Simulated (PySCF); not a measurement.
# C₃H₁₁NO₂Si₃ (SMILES CN[SiH2]C(=O)[SiH2]C(=O)[SiH3]): what the fields show

```csv
atom,x (Å),y (Å),z (Å)
C,-3.6812,-0.0400,-0.7691
N,-2.2495,0.0282,-0.5830
Si,-1.3889,-1.0135,0.4728
C,0.4006,-0.3141,0.4923
O,1.3093,-1.1325,0.6228
Si,0.9535,1.5031,0.2577
C,2.4675,0.9538,-0.7975
O,2.7001,1.3847,-1.9028
Si,3.5656,-0.4723,-0.0426
H,-4.1427,-0.3013,0.1795
H,-3.9735,-0.7914,-1.5093
H,-4.0632,0.9297,-1.0910
H,-1.7870,0.3618,-1.4167
H,-1.3088,-2.4374,0.1228
H,-1.9811,-0.8476,1.8028
H,1.4599,2.0387,1.5168
H,-0.0740,2.3263,-0.3662
H,3.2908,-1.7573,-0.6656
H,4.8894,-0.0659,-0.5544
H,3.6080,-0.3424,1.4083
```

Geometry: GFN2-xTB.

Theory: PBE0/pcSseg-1, SCF density, gas phase, non-relativistic in PySCF 2.14.0.

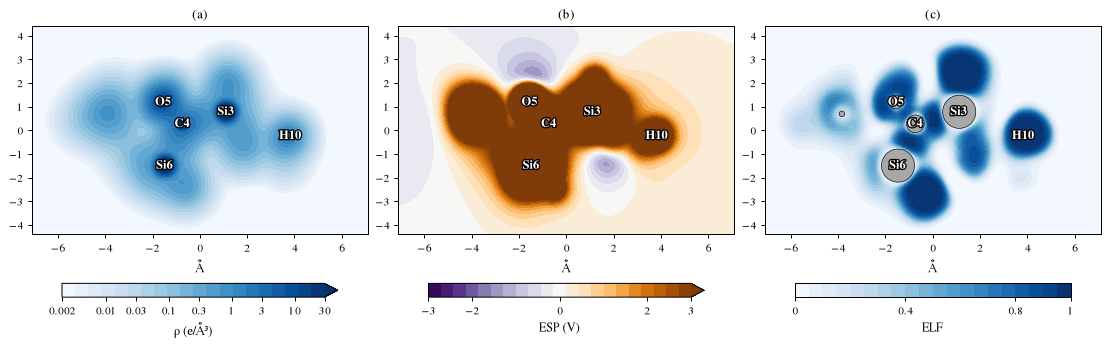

Figure 1. (a) electron density; (b) molecular electrostatic potential; (c) ELF on the plane of atoms Si3, C4 and O5. Grey discs cover the atomic cores in the ELF map.

Question: Read the bonding off the picture.

Answer: The plane passes through Si, C, O and H nuclei. C–O (1.23 Å): ρ is about 3.1 e/Å³ halfway; the ELF peaks at about 0.85 between the atoms, as expected for a polar covalent bond. C–Si (1.91 Å): the density is about 0.91 e/Å³ at the midpoint; the ELF peaks at about 0.95 between the atoms: a covalent bond. The ELF also peaks beside N2 and O5, away from the bonds: lone-pair regions. In this plane, outside the dense part of the molecule, the potential is most negative (−1.5 V) near O5.

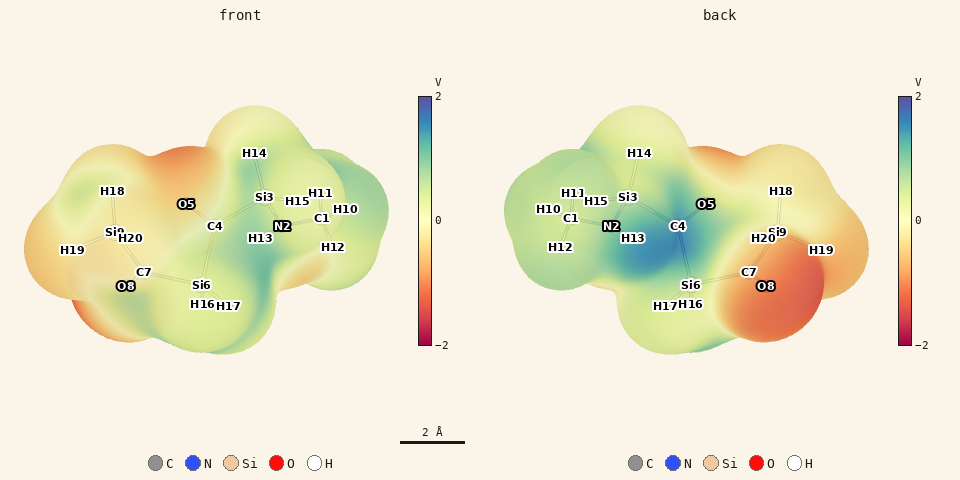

Figure 2. The molecular electrostatic potential painted on the density surface at 0.001 e/bohr³, seen from the front and from behind; red is negative and blue positive.

Question: Describe the electrostatic potential map.

Answer: The most negative region (about −1.4 V) lies over O8, the most positive (about +1.6 V) over Si3, C4, Si6 and H13. O8 is a likely acceptor of a hydrogen bond.

Question: What dipole moment does the calculation give?

Answer: Its dipole moment is 4.30 D.

The PBE0/pcSseg-1 NMR shielding run behind this (20 atoms in its input) needed 3.6 min on one thread of AMD EPYC, with a peak memory of 1.1 GiB. The host was shared, so the time is rough.
